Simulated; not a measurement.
**Single-point calculation of Sr$_{8}$Hf$_{8}$O$_{23}$H (part 1 of 2)**

Sr$_{8}$Hf$_{8}$O$_{23}$H (defect cell, 40 atoms in the cell), computed with DFT, HSE06, PAW, plane waves (unnamed code).

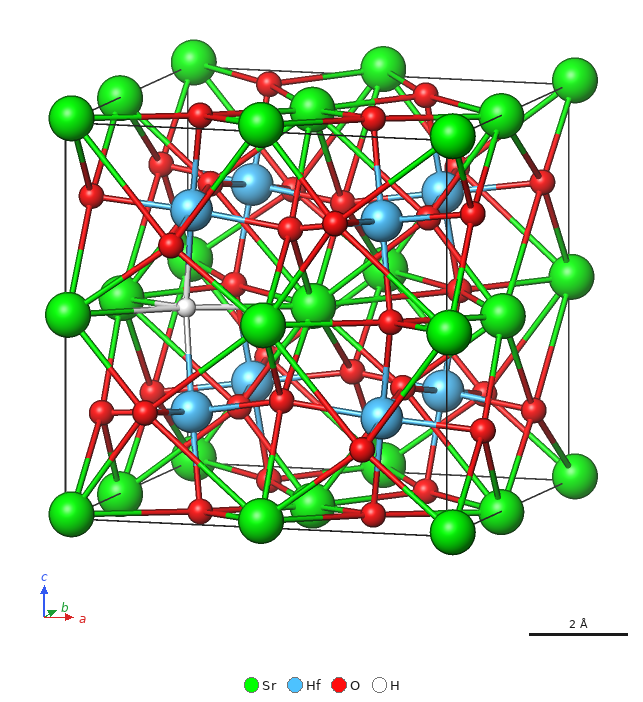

Fig. 1: The structure (ball-and-stick view of the cell of the calculation, seen slightly off an axis).

The input
```yaml
crystal:
  lattice:
    - [8.211132, 0.000000, 0.000000]
    - [0.000000, 8.211132, 0.000000]
    - [0.000000, 0.000000, 8.211132]
  atoms:
    - { symbol: Sr, position: [0.016835, 0.997285, 0.011712] }
    - { symbol: Sr, position: [0.008729, 0.993724, 0.515715] }
    - { symbol: Sr, position: [0.982910, 0.500157, 0.990061] }
    - { symbol: Sr, position: [0.985773, 0.503375, 0.484760] }
    - { symbol: Sr, position: [0.513814, 0.997325, 0.017501] }
    - { symbol: Sr, position: [0.518515, 0.999433, 0.511499] }
    - { symbol: Sr, position: [0.487108, 0.500945, 0.983721] }
    - { symbol: Sr, position: [0.488027, 0.505253, 0.487889] }
    - { symbol: Hf, position: [0.251284, 0.249682, 0.246245], spin: 0.333 }
    - { symbol: Hf, position: [0.251185, 0.248359, 0.755027], spin: 0.333 }
    - { symbol: Hf, position: [0.249867, 0.750582, 0.250279] }
    - { symbol: Hf, position: [0.249447, 0.749697, 0.748983] }
    - { symbol: Hf, position: [0.749765, 0.250180, 0.252120] }
    - { symbol: Hf, position: [0.750061, 0.249550, 0.750213] }
    - { symbol: Hf, position: [0.749880, 0.749866, 0.249973] }
    - { symbol: Hf, position: [0.749267, 0.749533, 0.751397] }
    - { symbol: O, position: [0.283914, 0.216655, 0.000277] }
    - { symbol: O, position: [0.281756, 0.785955, 0.998525] }
    - { symbol: O, position: [0.214324, 0.713295, 0.499762] }
    - { symbol: O, position: [0.715622, 0.285094, 0.001700] }
    - { symbol: O, position: [0.784959, 0.213097, 0.501047] }
    - { symbol: O, position: [0.716079, 0.713953, 0.000560] }
    - { symbol: O, position: [0.781596, 0.782936, 0.500961] }
    - { symbol: O, position: [0.001763, 0.291149, 0.225954] }
    - { symbol: O, position: [0.000020, 0.213155, 0.784475] }
    - { symbol: O, position: [0.999401, 0.713939, 0.217440] }
    - { symbol: O, position: [0.999249, 0.785830, 0.783283] }
    - { symbol: O, position: [0.499115, 0.212735, 0.289540] }
    - { symbol: O, position: [0.499146, 0.283108, 0.713327] }
    - { symbol: O, position: [0.500617, 0.787513, 0.282182] }
    - { symbol: O, position: [0.499154, 0.712868, 0.718825] }
    - { symbol: O, position: [0.208324, 0.000537, 0.276085] }
    - { symbol: O, position: [0.276578, 0.000948, 0.701750] }
    - { symbol: O, position: [0.294462, 0.500994, 0.224904] }
    - { symbol: O, position: [0.220270, 0.498489, 0.785154] }
    - { symbol: O, position: [0.778250, 0.000076, 0.208714] }
    - { symbol: O, position: [0.707393, 0.998968, 0.776868] }
    - { symbol: O, position: [0.724725, 0.500176, 0.292316] }
    - { symbol: O, position: [0.791910, 0.499489, 0.725012] }
    - { symbol: H, position: [0.221243, 0.295497, 0.500800], spin: 0.333 }
  symmetry: { detect: false }
kpoints:
  mp_grid: { grid: [1, 1, 1], shift: [0.25, 0.25, 0.25] }
hamiltonian:
  xc: hse06
magnetization:
  spin_polarized: true
scf:
  occupations: { method: fermi_dirac, width: 0.01 }
output:
  forces: true
  eigenvalues: true
  populations: true
  eigenstates: { kpoints: [[0.25, 0.25, 0.25]], e_range: [-6.0, 6.0], localisation: true }
  write_density: true
  write_potential: true
  elf: true
  volumetric_format: npy
```

Command:
```bash
dft run in.yaml --threads 8 --pin off --max-ram 17100MiB --runs-dir r --events-out ev --progress --plain
```

The program's output
```
Pseudopotentials: kind: paw
Functional definition: HSE06
  parameter a = 0.25
  parameter omega = 0.11/bohr
  exchange = pbe_x - a*pbe_x_sr(omega) + a*exact_x_sr(omega)
  correlation = pbe_c
Crystal: 40 atoms, lattice volume = 553.617 Å³
Basis set: ecut = 420 eV, 10827 PW (Γ), exchange–correlation on 120×120×120 points (8 copies of the dense FFT grid, shifted against one another)
Bands: 257, of which v1, the nominal top of the filled ones, is band 214 counted from 1 (213 counted from 0)
Symmetry: 1 space group operations
k-points: 1
Non-local potential: Sr, projectors of the file, l = 0: 3, l = 1: 2, l = 2: 2
Non-local potential: Hf, projectors of the file, l = 0: 3, l = 1: 2, l = 2: 2, l = 3: 3
Non-local potential: O, projectors of the file, l = 0: 2, l = 1: 2, l = 2: 1
Non-local potential: H, projectors of the file, l = 0: 2, l = 1: 1
PAW form: soft (Blöchl's): semilocal exchange-correlation on the pseudo side does not see the compensation charge
PAW frozen core: Sr, regenerated for the run's functional, and the local potential with it (the file was generated under x = pbe(κ = 0.804, μ = 0.2195149727645171), c = pbe(β = 0.06672455060314922))
PAW frozen core: Hf, regenerated for the run's functional, and the local potential with it (the file was generated under x = pbe(κ = 0.804, μ = 0.2195149727645171), c = pbe(β = 0.06672455060314922))
PAW frozen core: O, regenerated for the run's functional, and the local potential with it (the file was generated under x = pbe(κ = 0.804, μ = 0.2195149727645171), c = pbe(β = 0.06672455060314922))
PAW one-centre angular grid: Sr, 110 points (default); XC on 64 Gauss nodes
PAW one-centre angular grid: Hf, 590 points (default); XC on 64 Gauss nodes
PAW one-centre angular grid: O, 110 points (default); XC on 96 Gauss nodes
PAW one-centre angular grid: H, 110 points (default); XC on 64 Gauss nodes
Initial density: superposition of atomic densities (chi_scale 0.1, normalization cell, long waves kept (reshape's long-wave potential 0.20 eV rms))
Starting moments: Σ|m| = 0.999 μB on 3 of 40 sites
Initial wavefunctions: pseudopotential atomic-orbital guess
Functional: x = pbe(κ = 0.804, μ = 0.2195149727645171), c = pbe(β = 0.06672455060314922), warm-up for x = pbe(κ = 0.804, μ = 0.2195149727645171) + 0.25 (exact − pbe) at short range (hse, ω = 0.20786987370883472 Å⁻¹), c = pbe(β = 0.06672455060314922); HSE06 as pw.x's `hse` composes it (authors' and Libxc's form: `xc: wpbeh`)
iter 1 solved again at ethr=8.47e-3 eV; its pass at ethr=1.00e-1 eV (dr2=3.62e1 eV) is discarded
SCF iter   1: F=—  HF=-167270.794553 eV  |F-HF|=—  |Δ(HF+E_count)|=         —  Δρ=4.40e-2 (↑4.02e-2 ↓4.40e-2)  dr2=3.76e1  dr2_m=2.12e-1  M=0.980 μB ∫|m|=0.999 μB  β_m=0.30  ethr=8.47e-3  ⟨swp⟩=16.0  Hψ=3022  notcnv=0
preconditioner: auto → none  [insulator: Δε(μ)=0.092 eV  Ē_g=15.008 eV  σ=0.010 eV  W_gap=0.98  n_scr=170 (ndim 8)  ℏωp=29.4 eV  f_vac=0.000  D(μ)=1.95/eV (n_scr^D=6)]
SCF iter   2: F=—  HF=-167262.136996 eV  |F-HF|=—  |Δ(HF+E_count)|=    8.66e0  Δρ=1.92e-2 (↑1.76e-2 ↓1.92e-2)  dr2=5.91e0  dr2_m=1.21e-1  M=0.987 μB ∫|m|=1.004 μB  β_m=0.30  ethr=8.47e-3  ⟨swp⟩=6.0  Hψ=1375  notcnv=0
SCF iter   3: F=—  HF=-167261.524738 eV  |F-HF|=—  |Δ(HF+E_count)|=   6.12e-1  Δρ=1.27e-2 (↑1.13e-2 ↓1.27e-2)  dr2=1.94e0  dr2_m=5.97e-2  M=0.999 μB ∫|m|=1.023 μB  β_m=0.30  ethr=1.38e-3  ⟨swp⟩=6.0  Hψ=1153  notcnv=0  defer=2
iter 4 solved again at ethr=4.24e-5 eV; its pass at ethr=4.54e-4 eV (dr2=1.81e-1 eV) is discarded
SCF iter   4: F=—  HF=-167261.708040 eV  |F-HF|=—  |Δ(HF+E_count)|=   1.83e-1  Δρ=5.15e-3 (↑5.15e-3 ↓5.12e-3)  dr2=1.82e-1  dr2_m=3.23e-2  M=1.000 μB ∫|m|=1.030 μB  β_m=0.30  ethr=4.24e-5  ⟨swp⟩=7.5  Hψ=2661  notcnv=0  defer=27
SCF iter   5: F=—  HF=-167261.813730 eV  |F-HF|=—  |Δ(HF+E_count)|=   1.06e-1  Δρ=3.16e-3 (↑3.16e-3 ↓2.84e-3)  dr2=5.23e-2  dr2_m=1.70e-2  M=1.000 μB ∫|m|=1.038 μB  β_m=0.30  ethr=4.24e-5  ⟨swp⟩=11.0  Hψ=1315  notcnv=0  defer=12
SCF iter   6: F=—  HF=-167261.857029 eV  |F-HF|=—  |Δ(HF+E_count)|=   4.33e-2  Δρ=1.69e-3 (↑1.69e-3 ↓1.31e-3)  dr2=5.64e-3  dr2_m=9.23e-3  M=1.000 μB ∫|m|=1.044 μB  β_m=0.30  ethr=1.23e-5  ⟨swp⟩=10.5  Hψ=1273  notcnv=0  defer=13
SCF iter   7: F=—  HF=-167261.862941 eV  |F-HF|=—  |Δ(HF+E_count)|=   5.91e-3  Δρ=1.11e-3 (↑1.11e-3 ↓9.26e-4)  dr2=6.73e-4  dr2_m=4.99e-3  M=1.000 μB ∫|m|=1.051 μB  β_m=0.30  ethr=1.32e-6  ⟨swp⟩=10.5  Hψ=1479  notcnv=0  defer=17
Mixer restart at iter 7: flushing history
spin-set hold released at iteration 7 (site moments contracting): the magnetisation degrees of freedom join the quasi-Newton model from the next iteration; the mixer history was flushed
SCF iter   8: F=—  HF=-167261.865363 eV  |F-HF|=—  |Δ(HF+E_count)|=   2.42e-3  Δρ=8.16e-4 (↑8.16e-4 ↓6.87e-4)  dr2=3.15e-4  dr2_m=2.74e-3  M=1.000 μB ∫|m|=1.058 μB  β_m=0.65  ethr=1.58e-7  ⟨swp⟩=5.5  Hψ=1308  notcnv=0  defer=15
SCF iter   9: F=—  HF=-167261.869544 eV  |F-HF|=—  |Δ(HF+E_count)|=   4.18e-3  Δρ=2.88e-4 (↑2.88e-4 ↓1.95e-4)  dr2=3.04e-3  dr2_m=8.78e-5  M=1.000 μB ∫|m|=1.080 μB  β_m=0.47  ethr=7.37e-8  ⟨swp⟩=6.5  Hψ=1795  notcnv=0  defer=10
SCF iter  10: F=—  HF=-167261.868983 eV  |F-HF|=—  |Δ(HF+E_count)|=   5.61e-4  Δρ=1.02e-4 (↑1.02e-4 ↓8.44e-5)  dr2=6.84e-5  dr2_m=3.69e-5  M=1.000 μB ∫|m|=1.081 μB  β_m=0.51  ethr=7.37e-8  ⟨swp⟩=5.5  Hψ=1586  notcnv=0  defer=7
SCF iter  11: F=—  HF=-167261.869039 eV  |F-HF|=—  |Δ(HF+E_count)|=   5.54e-5  Δρ=5.91e-5 (↑5.91e-5 ↓4.05e-5)  dr2=1.11e-5  dr2_m=1.08e-5  M=1.000 μB ∫|m|=1.083 μB  β_m=0.58  ethr=1.60e-8  ⟨swp⟩=5.5  Hψ=1139  notcnv=0  defer=5
SCF iter  12: F=—  HF=-167261.869065 eV  |F-HF|=—  |Δ(HF+E_count)|=   2.63e-5  Δρ=2.94e-5 (↑2.48e-5 ↓2.94e-5)  dr2=1.83e-5  dr2_m=9.09e-7  M=1.000 μB ∫|m|=1.085 μB  β_m=0.46  ethr=2.60e-9  ⟨swp⟩=6.0  Hψ=1429  notcnv=0  defer=4
SCF iter  13: F=-167261.869063 eV  HF=-167261.869063 eV  |F-HF|=8.46e-8  |Δ(HF+E_count)|=   2.04e-6  Δρ=7.29e-6 (↑7.29e-6 ↓6.92e-6)  dr2=4.87e-7  dr2_m=1.70e-7  M=1.000 μB ∫|m|=1.085 μB  ethr=2.60e-9  ⟨swp⟩=5.0  Hψ=1137  notcnv=0  defer=3
SCF 1 stopped early in 13 iterations: F = -167261.869063 eV  dr2 = 4.87e-7
  greatest PAW one-centre occupation: 0.999 electrons in one spin orbital (limit 2), on the Hf atom at site 15 (counted from 0), in its partial waves of l = 0
Initial density: handed on by an earlier stage of this run
Starting moments: Σ|m| = 0.999 μB on 3 of 40 sites; this step starts from the density that it was given
Initial wavefunctions: those handed on with the density
Functional: x = pbe(κ = 0.804, μ = 0.2195149727645171) + 0.25 (exact − pbe) at short range (hse, ω = 0.20786987370883472 Å⁻¹), c = pbe(β = 0.06672455060314922); HSE06 as pw.x's `hse` composes it (authors' and Libxc's form: `xc: wpbeh`)
Exchange kernel: α = 0.2500, screened, ω = 0.2079 Å⁻¹, Wigner–Seitz truncation, v(0) = 795.0058 eV·Å³, q-mesh 1×1×1, nearest image of the exchange supercell L = 8.21 Å, pair-density grid 40×40×40, without the augmentation charges, whose exchange is taken in its separable form (sized by the pseudopotential files, 54×54×54 at the most)
Frozen-core exchange: fock
SCF iter   1: F=—  HF=-167282.583733 eV  |F-HF|=—  |Δ(HF+E_count)|=         —  Δρ=4.54e-3 (↑4.54e-3 ↓4.50e-3)  dr2=5.34e-1  dr2_m=4.63e-4  M=1.000 μB ∫|m|=1.100 μB  β_m=0.30  ethr=1.14e-9  ⟨swp⟩=19.0  Hψ=4283  notcnv=0
preconditioner: auto → none  [insulator: Δε(μ)=0.859 eV  Ē_g=17.585 eV  σ=0.010 eV  W_gap=1.00  n_scr=170 (ndim 8)  ℏωp=29.4 eV  f_vac=0.007  D(μ)=0.00/eV (n_scr^D=0)]
SCF iter   2: F=—  HF=-167282.394618 eV  |F-HF|=—  |Δ(HF+E_count)|=   1.89e-1  Δρ=3.30e-3 (↑3.30e-3 ↓3.22e-3)  dr2=2.22e-1  dr2_m=4.86e-4  M=1.000 μB ∫|m|=1.102 μB  β_m=0.46  ethr=1.14e-9  ⟨swp⟩=9.5  Hψ=3062  notcnv=0  defer=2
SCF iter   3: F=—  HF=-167282.291363 eV  |F-HF|=—  |Δ(HF+E_count)|=   1.03e-1  Δρ=2.44e-3 (↑2.44e-3 ↓2.43e-3)  dr2=7.65e-2  dr2_m=9.55e-5  M=1.000 μB ∫|m|=1.105 μB  β_m=0.52  ethr=1.14e-9  ⟨swp⟩=12.0  Hψ=3378  notcnv=0
hybrid outer 1: dexx = +2.055e-1 eV, tail = 4.22e-3 eV
preconditioner: auto → none  [insulator: Δε(μ)=0.920 eV  Ē_g=17.373 eV  σ=0.010 eV  W_gap=1.00  n_scr=170 (ndim 8)  ℏωp=29.4 eV  f_vac=0.011  D(μ)=0.00/eV (n_scr^D=0)]
SCF iter   3: F=—  HF=-167282.249726 eV  |F-HF|=—  |Δ(HF+E_count)|=   3.66e-6  Δρ=2.35e-5 (↑2.35e-5 ↓2.06e-5)  dr2=4.50e-6  dr2_m=3.33e-7  M=1.000 μB ∫|m|=1.106 μB  β_m=0.46  ethr=3.00e-9  ⟨swp⟩=5.0  Hψ=1334  notcnv=0  defer=2
SCF iter   4: F=—  HF=-167282.249726 eV  |F-HF|=—  |Δ(HF+E_count)|=   3.30e-7  Δρ=1.16e-5 (↑1.16e-5 ↓1.01e-5)  dr2=9.39e-7  dr2_m=1.51e-7  M=1.000 μB ∫|m|=1.106 μB  β_m=0.48  ethr=1.01e-9  ⟨swp⟩=4.0  Hψ=1211  notcnv=0  defer=13
SCF iter   5: F=—  HF=-167282.249726 eV  |F-HF|=—  |Δ(HF+E_count)|=   4.07e-7  Δρ=6.65e-6 (↑6.65e-6 ↓6.10e-6)  dr2=6.54e-7  dr2_m=4.13e-8  M=1.000 μB ∫|m|=1.106 μB  β_m=0.60  ethr=2.09e-10  ⟨swp⟩=6.5  Hψ=1278  notcnv=0  defer=7
SCF iter   6: F=—  HF=-167282.249726 eV  |F-HF|=—  |Δ(HF+E_count)|=   4.98e-8  Δρ=1.83e-6 (↑1.83e-6 ↓1.36e-6)  dr2=3.22e-8  dr2_m=7.43e-9  M=1.000 μB ∫|m|=1.106 μB  β_m=0.56  ethr=1.49e-10  ⟨swp⟩=6.0  Hψ=1222  notcnv=0  defer=7
SCF iter   7: F=—  HF=-167282.249726 eV  |F-HF|=—  |Δ(HF+E_count)|=   9.28e-9  Δρ=1.30e-6 (↑1.30e-6 ↓7.68e-7)  dr2=1.61e-8  dr2_m=2.44e-9  M=1.000 μB ∫|m|=1.106 μB  β_m=0.74  ethr=6.77e-12  ⟨swp⟩=5.0  Hψ=1477  notcnv=0  defer=10
SCF iter   8: F=—  HF=-167282.249726 eV  |F-HF|=—  |Δ(HF+E_count)|=   6.29e-9  Δρ=4.61e-7 (↑4.61e-7 ↓3.92e-7)  dr2=4.45e-9  dr2_m=2.32e-10  M=1.000 μB ∫|m|=1.106 μB  β_m=0.70  ethr=3.43e-12  ⟨swp⟩=6.5  Hψ=1200  notcnv=0  defer=10
SCF iter   9: F=—  HF=-167282.249726 eV  |F-HF|=—  |Δ(HF+E_count)|=  7.28e-10  Δρ=2.85e-7 (↑2.85e-7 ↓1.71e-7)  dr2=1.86e-9  dr2_m=7.36e-11  M=1.000 μB ∫|m|=1.106 μB  β_m=0.63  ethr=3.04e-12 (applied; sched 1.00e-12)  ⟨swp⟩=3.5  Hψ=949  notcnv=0
SCF iter  10: F=-167282.249726 eV  HF=-167282.249726 eV  |F-HF|=2.91e-10  |Δ(HF+E_count)|=  1.75e-10  Δρ=1.60e-7 (↑1.60e-7 ↓1.46e-7)  dr2=3.95e-10  dr2_m=2.92e-11  M=1.000 μB ∫|m|=1.106 μB  ethr=3.15e-12 (applied; sched 1.00e-12)  ⟨swp⟩=7.5  Hψ=961  notcnv=0
SCF 3 converged in 10 iterations: F = -167282.249726 eV  dr2 = 3.95e-10
  Residual-converged pass: ⟨swp⟩=3.5  Hψ=1303  notcnv=0  max |occ|·‖R‖ = 2.5e-7 eV (tolerance 2.7e-7 eV)  dr2=4.82e-10  dr2_m=2.83e-11  dr2_onsite=3.31e-11  max |Δocc| = 0.0e0
  greatest PAW one-centre occupation: 1.003 electrons in one spin orbital (limit 2), on the Hf atom at site 15 (counted from 0), in its partial waves of l = 0
hybrid outer 2: dexx = +2.705e-5 eV, tail = 7.31e-7 eV, Δε = 9.28e-3 eV (about 3.73e-4 eV left of the loop's levels), ΔF = 7.91e-3 eV/Å (tail 1.23e-3)
```

Cost: a run of the HSE06 single point behind this (40 atoms in its input) took 25 s of wall time on one NVIDIA GB300 GPU, with 8 threads of Arm Neoverse V2. The host was shared, so the time is rough. The unnamed code was a development build.
